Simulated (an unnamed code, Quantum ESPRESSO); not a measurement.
# Sc2CS2 MXene, 1 layer: simulated STM images, part 2 of 4

Wanted: constant-height and constant-current maps of Sc2CS2 MXene, 1 layer.

Quantum ESPRESSO 7.5; plane-wave DFT, PBE, GBRV ultrasoft pseudopotentials; geometry and cross-check by the unnamed code with PAW datasets.

So far. Step 2 (Geometry from the unnamed code): The relaxation lowers the energy by 14 meV an atom.

## 3. Self-consistent run

Both faces are alike, so no dipole correction is needed.

Level of this step: plane-wave DFT, PBE, GBRV ultrasoft pseudopotentials (Quantum ESPRESSO 7.5).

Contents of scf.in:

```
&control
  prefix = 'scf'
  outdir = './out'
  pseudo_dir = './pseudo'
  calculation = 'scf'
  tprnfor = .true.
/
&system
  ibrav = 0
  nat = 5
  ntyp = 3
  ecutwfc = 40
  ecutrho = 200
  occupations = 'smearing'
  smearing = 'gaussian'
  degauss = 0.01
/
&electrons
  conv_thr = 1e-07
  mixing_beta = 0.4
  electron_maxstep = 120
  mixing_mode = 'local-TF'
/
ATOMIC_SPECIES
  S   32.0600  s_pbe_v1.4.uspp.F.UPF
  Sc  44.9559  sc_pbe_v1.uspp.F.UPF
  C   12.0110  c_pbe_v1.2.uspp.F.UPF
CELL_PARAMETERS angstrom
  3.22607999997639 0.00000000000000 0.00000000000000
  -1.61303999998819 2.79386723462045 0.00000000000000
  0.00000000000000 0.00000000000000 22.11639807580000
ATOMIC_POSITIONS crystal
  S   0.333333333333 0.666666666667 0.358244528554
  Sc  0.666666666667 0.333333333333 0.439275188017
  C   -0.000000000000 -0.000000000000 0.500000000000
  Sc  0.333333333333 0.666666666667 0.560724811983
  S   0.666666666667 0.333333333333 0.641755471446
K_POINTS automatic
  12 12 1 0 0 0
```

On the command line:

```
$ OMP_NUM_THREADS=1 mpirun -n 2 pw.x -nk 2 -in scf.in > scf.out
```

The program printed:

```text
Program PWSCF v.7.5 starts
[citation notice left out]

     Parallel version (MPI & OpenMP), running on       2 processor cores
     Number of MPI processes:                 2
     Threads/MPI process:                     1

     MPI processes distributed on     1 nodes
[...]
Current dimensions of program PWSCF are:
     Max number of different atomic species (ntypx) = 10
     Max number of k-points (npk) =  40000
     Max angular momentum in pseudopotentials (lmaxx) =  4
     Message from routine setup:
     using ibrav=0 with symmetry is DISCOURAGED, use correct ibrav instead

     K-points division:     npool     =       2
     Subspace diagonalization in iterative solution of the eigenvalue problem:
     a serial algorithm will be used

     G-vector sticks info
     --------------------
     sticks:   dense  smooth     PW     G-vecs:    dense   smooth      PW
     Sum         511     421    121                64275    46093    7797

     Using Slab Decomposition

     bravais-lattice index     =            0
     lattice parameter (alat)  =       6.0964  a.u.
     unit-cell volume          =    1345.2156 (a.u.)^3
     number of atoms/cell      =            5
     number of atomic types    =            3
     number of electrons       =        38.00
     number of Kohn-Sham states=           23
     kinetic-energy cutoff     =      40.0000  Ry
     charge density cutoff     =     200.0000  Ry
     scf convergence threshold =      1.0E-07
     mixing beta               =       0.4000
     number of iterations used =            8  local-TF  mixing
     Exchange-correlation= SLA  PW   PBE  PBE
                           (   1   4   3   4   0   0   0)

     celldm(1)=   6.096408  celldm(2)=   0.000000  celldm(3)=   0.000000
     celldm(4)=   0.000000  celldm(5)=   0.000000  celldm(6)=   0.000000

     crystal axes: (cart. coord. in units of alat)
               a(1) = (   1.000000   0.000000   0.000000 )
               a(2) = (  -0.500000   0.866025   0.000000 )
               a(3) = (   0.000000   0.000000   6.855502 )

     reciprocal axes: (cart. coord. in units 2 pi/alat)
               b(1) = (  1.000000  0.577350 -0.000000 )
               b(2) = (  0.000000  1.154701  0.000000 )
               b(3) = (  0.000000 -0.000000  0.145868 )

     PseudoPot. # 1 for S  read from file:
     ./pseudo/s_pbe_v1.4.uspp.F.UPF
     Pseudo is Ultrasoft + core correction, Zval =  6.0
     Generated by new atomic code, or converted to UPF format
     Using radial grid of  907 points,  6 beta functions with:
                l(1) =   0
                l(2) =   0
                l(3) =   1
                l(4) =   1
                l(5) =   2
                l(6) =   2
     Q(r) pseudized with  8 coefficients,  rinner =    1.300   1.300   1.300
                                                       1.300   1.300

     PseudoPot. # 2 for Sc read from file:
     ./pseudo/sc_pbe_v1.uspp.F.UPF
     Pseudo is Ultrasoft + core correction, Zval = 11.0
     Generated by new atomic code, or converted to UPF format
     Using radial grid of  849 points,  6 beta functions with:
                l(1) =   0
                l(2) =   0
                l(3) =   1
                l(4) =   1
                l(5) =   2
                l(6) =   2
     Q(r) pseudized with  6 coefficients,  rinner =    1.200   1.200   1.200
                                                       1.200   1.200

     PseudoPot. # 3 for C  read from file:
     ./pseudo/c_pbe_v1.2.uspp.F.UPF
     Pseudo is Ultrasoft + core correction, Zval =  4.0
     Generated by new atomic code, or converted to UPF format
     Using radial grid of  721 points,  4 beta functions with:
                l(1) =   0
                l(2) =   0
                l(3) =   1
                l(4) =   1
     Q(r) pseudized with  8 coefficients,  rinner =    1.100   1.100   1.100

     atomic species   valence    mass     pseudopotential
     S                 6.00    32.06000     S ( 1.00)
     Sc               11.00    44.95590     Sc( 1.00)
     C                 4.00    12.01100     C ( 1.00)

     12 Sym. Ops., with inversion, found

   Cartesian axes

     site n.     atom                  positions (alat units)
         1        S      tau(   1) = (  -0.0000000   0.5773503   2.4559461  )
         2        Sc     tau(   2) = (   0.5000000   0.2886751   3.0114520  )
         3        C      tau(   3) = (   0.0000000   0.0000000   3.4277510  )
         4        Sc     tau(   4) = (  -0.0000000   0.5773503   3.8440501  )
         5        S      tau(   5) = (   0.5000000   0.2886751   4.3995560  )

     number of k points=    19  Gaussian smearing, width (Ry)=  0.0100
                       cart. coord. in units 2pi/alat
        k(    1) = (   0.0000000   0.0000000   0.0000000), wk =   0.0138889
        k(    2) = (   0.0000000   0.0962250   0.0000000), wk =   0.0833333
        k(    3) = (   0.0000000   0.1924501   0.0000000), wk =   0.0833333
        k(    4) = (   0.0000000   0.2886751   0.0000000), wk =   0.0833333
        k(    5) = (   0.0000000   0.3849002   0.0000000), wk =   0.0833333
        k(    6) = (   0.0000000   0.4811252   0.0000000), wk =   0.0833333
        k(    7) = (   0.0000000  -0.5773503   0.0000000), wk =   0.0416667
        k(    8) = (   0.0833333   0.1443376   0.0000000), wk =   0.0833333
        k(    9) = (   0.0833333   0.2405626   0.0000000), wk =   0.1666667
        k(   10) = (   0.0833333   0.3367877   0.0000000), wk =   0.1666667
[...]
k(   19) = (   0.3333333   0.5773503   0.0000000), wk =   0.0277778

     Dense  grid:    64275 G-vectors     FFT dimensions: (  27,  27, 192)

     Smooth grid:    46093 G-vectors     FFT dimensions: (  25,  25, 180)

     Check: negative core charge=   -0.000002

     Initial potential from superposition of free atoms

     starting charge      37.9951, renormalised to      38.0000

     negative rho (up, down):  8.545E-04 0.000E+00
     Starting wfcs are   38 randomized atomic wfcs

     Self-consistent Calculation

     iteration #  1     ecut=    40.00 Ry     beta= 0.40
     Davidson diagonalization with overlap
     ethr =  1.00E-02,  avg # of iterations =  2.0

     negative rho (up, down):  1.172E-04 0.000E+00

     total cpu time spent up to now is        9.1 secs

     total energy              =    -248.61641126 Ry
[...]
negative rho (up, down):  1.622E-06 0.000E+00

[...]
total energy              =    -248.60871617 Ry
     estimated scf accuracy    <       0.25869670 Ry

     iteration #  5     ecut=    40.00 Ry     beta= 0.40
[...]
negative rho (up, down):  1.794E-06 0.000E+00

[...]
total energy              =    -248.56996790 Ry
     estimated scf accuracy    <       0.24133542 Ry

     iteration #  6     ecut=    40.00 Ry     beta= 0.40
[...]
negative rho (up, down):  1.082E-06 0.000E+00

[...]
total energy              =    -248.58929374 Ry
     estimated scf accuracy    <       0.01393719 Ry

     iteration #  7     ecut=    40.00 Ry     beta= 0.40
[...]
negative rho (up, down):  1.779E-06 0.000E+00

[...]
total energy              =    -248.58686470 Ry
     estimated scf accuracy    <       0.01290605 Ry

     iteration #  8     ecut=    40.00 Ry     beta= 0.40
[...]
negative rho (up, down):  1.532E-06 0.000E+00

[...]
total energy              =    -248.58963249 Ry
     estimated scf accuracy    <       0.05217630 Ry

     iteration #  9     ecut=    40.00 Ry     beta= 0.40
[...]
negative rho (up, down):  4.468E-05 0.000E+00

[...]
total energy              =    -248.58849408 Ry
     estimated scf accuracy    <       0.01441413 Ry

     iteration # 10     ecut=    40.00 Ry     beta= 0.40
[...]
negative rho (up, down):  3.606E-03 0.000E+00

[...]
total energy              =    -248.58954295 Ry
     estimated scf accuracy    <       0.00091895 Ry

     iteration # 11     ecut=    40.00 Ry     beta= 0.40
[...]
negative rho (up, down):  4.248E-04 0.000E+00

[...]
total energy              =    -248.58924136 Ry
     estimated scf accuracy    <       0.00302136 Ry

     iteration # 12     ecut=    40.00 Ry     beta= 0.40
[...]
negative rho (up, down):  3.048E-03 0.000E+00

[...]
total energy              =    -248.58852774 Ry
     estimated scf accuracy    <       0.00571721 Ry

     iteration # 13     ecut=    40.00 Ry     beta= 0.40
[...]
negative rho (up, down):  2.925E-03 0.000E+00

[...]
total energy              =    -248.58947082 Ry
     estimated scf accuracy    <       0.00631990 Ry

     iteration # 14     ecut=    40.00 Ry     beta= 0.40
[...]
negative rho (up, down):  8.945E-04 0.000E+00

[...]
total energy              =    -248.58946091 Ry
     estimated scf accuracy    <       0.00068867 Ry

     iteration # 15     ecut=    40.00 Ry     beta= 0.40
[...]
negative rho (up, down):  8.717E-04 0.000E+00

[...]
total energy              =    -248.58967569 Ry
     estimated scf accuracy    <       0.00092170 Ry

     iteration # 16     ecut=    40.00 Ry     beta= 0.40
[...]
negative rho (up, down):  7.506E-04 0.000E+00

[...]
total energy              =    -248.58956067 Ry
     estimated scf accuracy    <       0.00083773 Ry

     iteration # 17     ecut=    40.00 Ry     beta= 0.40
[...]
negative rho (up, down):  8.035E-04 0.000E+00

[...]
total energy              =    -248.58961608 Ry
     estimated scf accuracy    <       0.00001883 Ry

     iteration # 18     ecut=    40.00 Ry     beta= 0.40
[...]
negative rho (up, down):  8.262E-04 0.000E+00

[...]
total energy              =    -248.58961971 Ry
     estimated scf accuracy    <       0.00001555 Ry

     iteration # 19     ecut=    40.00 Ry     beta= 0.40
[...]
negative rho (up, down):  8.251E-04 0.000E+00

[...]
total energy              =    -248.58962051 Ry
     estimated scf accuracy    <       0.00000145 Ry

     iteration # 20     ecut=    40.00 Ry     beta= 0.40
[...]
negative rho (up, down):  8.249E-04 0.000E+00

[...]
total energy              =    -248.58962094 Ry
     estimated scf accuracy    <       0.00000012 Ry

     iteration # 21     ecut=    40.00 Ry     beta= 0.40
[...]
negative rho (up, down):  8.265E-04 0.000E+00

[...]
End of self-consistent calculation

          k = 0.0000 0.0000 0.0000 (  5713 PWs)   bands (ev):

   -48.3037 -48.2699 -27.1223 -26.8659 -26.7927 -26.7927 -26.7713 -26.7713
   -12.9566 -12.8697  -9.6397  -4.2167  -2.8422  -1.0372  -0.9267  -0.9267
     0.1965   0.1965   1.1195   1.1195   1.9022   2.7225   2.7225

          k = 0.0000 0.0962 0.0000 (  5735 PWs)   bands (ev):

   -48.2997 -48.2670 -27.1136 -26.8705 -26.8147 -26.8008 -26.7975 -26.7754
   -12.8734 -12.7949  -9.5822  -4.0887  -2.8598  -1.1555  -1.0048  -0.9066
    -0.1216   0.1295   0.4995   0.8963   2.0095   2.6430   2.8743

          k = 0.0000 0.1925 0.0000 (  5713 PWs)   bands (ev):

   -48.2889 -48.2591 -27.0908 -26.9182 -26.8691 -26.8370 -26.8217 -26.7875
   -12.6375 -12.5812  -9.4210  -3.7308  -2.9047  -1.6286  -1.2597  -0.8788
    -0.7762  -0.5802  -0.0645   0.4879   1.8404   2.6623   3.1914

          k = 0.0000 0.2887 0.0000 (  5729 PWs)   bands (ev):

   -48.2737 -48.2486 -27.0738 -27.0120 -26.9497 -26.8489 -26.8383 -26.8053
   -12.2910 -12.2619  -9.1866  -3.2638  -2.9224  -2.5038  -2.1331  -1.5243
    -0.9302  -0.8911  -0.3249   0.1771   1.3398   3.0399   3.5532

          k = 0.0000 0.3849 0.0000 (  5750 PWs)   bands (ev):

   -48.2579 -48.2386 -27.1329 -27.0894 -26.9679 -26.8751 -26.8385 -26.8239
   -11.9073 -11.9017  -8.9211  -3.5353  -3.3187  -3.0352  -2.5159  -1.8295
    -1.0948  -1.0730  -0.5535   0.0332   0.8859   3.2165   3.8052

          k = 0.0000 0.4811 0.0000 (  5746 PWs)   bands (ev):

   -48.2457 -48.2319 -27.2038 -27.1507 -26.9423 -26.8938 -26.8429 -26.8377
   -11.6044 -11.5927  -8.6847  -4.3288  -4.0609  -3.0228  -2.1462  -2.0279
    -1.2581  -1.1607  -0.7088  -0.0115   0.5864   3.1229   4.4381

[...]
the Fermi energy is    -0.5711 ev

!    total energy              =    -248.58962094 Ry
     estimated scf accuracy    <       0.00000003 Ry
     smearing contrib. (-TS)   =      -0.00215480 Ry
     internal energy E=F+TS    =    -248.58746614 Ry

     The total energy is F=E-TS. E is the sum of the following terms:
     one-electron contribution =   -1834.12809843 Ry
     hartree contribution      =     919.05463767 Ry
     xc contribution           =     -47.25473604 Ry
     ewald contribution        =     713.74073066 Ry

     convergence has been achieved in  21 iterations

     negative rho (up, down):  8.265E-04 0.000E+00

     Forces acting on atoms (cartesian axes, Ry/au):

     atom    1 type  1   force =     0.00000000   -0.00000000   -0.00016232
     atom    2 type  2   force =     0.00000000   -0.00000000    0.00016854
     atom    3 type  3   force =    -0.00000000    0.00000000    0.00000000
     atom    4 type  2   force =     0.00000000    0.00000000   -0.00016854
     atom    5 type  1   force =     0.00000000    0.00000000    0.00016232

     Total force =     0.000331     Total SCF correction =     0.000713
     SCF correction compared to forces is large: reduce conv_thr to get better values

[...]
=------------------------------------------------------------------------------=
   JOB DONE.
=------------------------------------------------------------------------------=
```

Numbers from this step:

- free energy: -3382.2341 eV
- energy at zero smearing: -3382.2194 eV
- Fermi energy: -0.5711 eV

## 4. Electrostatic potential

The electrostatic potential (plot_num = 11) is written and averaged over planes.

Contents of pot.in:

```
&inputpp
  prefix = 'scf'
  outdir = './out'
  filplot = 'pot.dat'
  plot_num = 11
/
```

On the command line:

```
$ OMP_NUM_THREADS=1 mpirun -n 2 pp.x -in pot.in > pot.out
```

The program printed:

```text
[banner, memory and clock lines left out]
Program POST-PROC v.7.5 starts

          URL

     ./out/scf.save/

     IMPORTANT: XC functional enforced from input :
     Exchange-correlation= PBE
                           (   1   4   3   4   0   0   0)
     Any further DFT definition will be discarded
     Please, verify this is what you really want

     Check: negative core charge=   -0.000002

     negative rho (up, down):  8.265E-04 0.000E+00

     Calling punch_plot, plot_num =  11
     Writing data to file  pot.dat
     Message from routine chdens:
     namelist plot not found or invalid, exiting
```

This step gave:

* work function of the upper face: 6.765 eV
* slope of the potential above: 2.26e-5 eV/Å
* upper vacuum line continued to the top atoms, over the Fermi level: 6.765 eV
* work function of the lower face: 6.765 eV
* slope of the potential below: -1.61e-5 eV/Å
* lower vacuum line continued to the bottom atoms, over the Fermi level: 6.765 eV

The potential energy, planar mean oscillates, so the rows of the table below give means over windows of 1.84 Å about each position, cut where the curve ends. Its maxima inside the range that stand out by 2 % of the span (Å: eV): 8.8: -1.53, 10.6: -3.45, 11.5: -3.45, 13.4: -1.53. Its minima: 7.9: -11.8, 9.7: -11.8, 11.1: -6.47, 12.4: -11.8, 14.2: -11.8.

Electrostatic potential energy of an electron; zero at the Fermi level. Table of potential energy, planar mean by z; means over each step:

```
z (Å)  potential energy, planar mean (eV)
 0.92                                6.76
 2.76                                6.76
 4.60                                6.76
 6.44                                5.33
 8.28                               -6.21
10.12                               -7.52
11.96                               -7.51
13.80                               -6.29
15.64                                5.15
17.48                                6.76
19.32                                6.76
21.16                                6.76
```

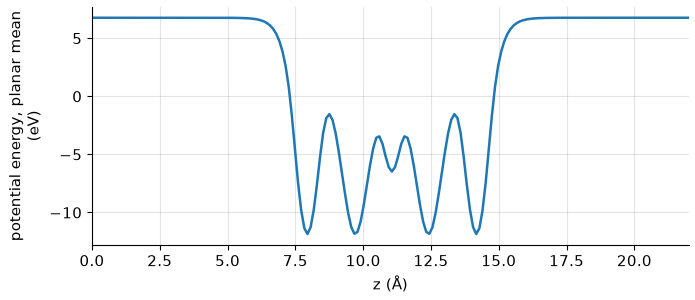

Potential energy, planar mean against z.

The vacuum is flat to 0.1 meV/Å, so its level is well defined. Inside the slab the curve depends on the local part of the pseudopotentials; only the vacuum level has a meaning of its own.

[end of part 2 of 4]

[Logs are printed without paths, hosts, clocks, repeated set-up lines and the standing remarks that a program may print on its own settings, such as how far it seeks lower states.]

[Hosts, paths, dates, database ids (printed as entryN), source tags and the programs' standing remarks are cut or masked in the printed files.]

[Maps of the electrostatic potential energy from the unnamed code leave out the sawtooth potential of an applied field or a dipole correction, so their vacuum need not be flat; planar profiles and work functions include it.]
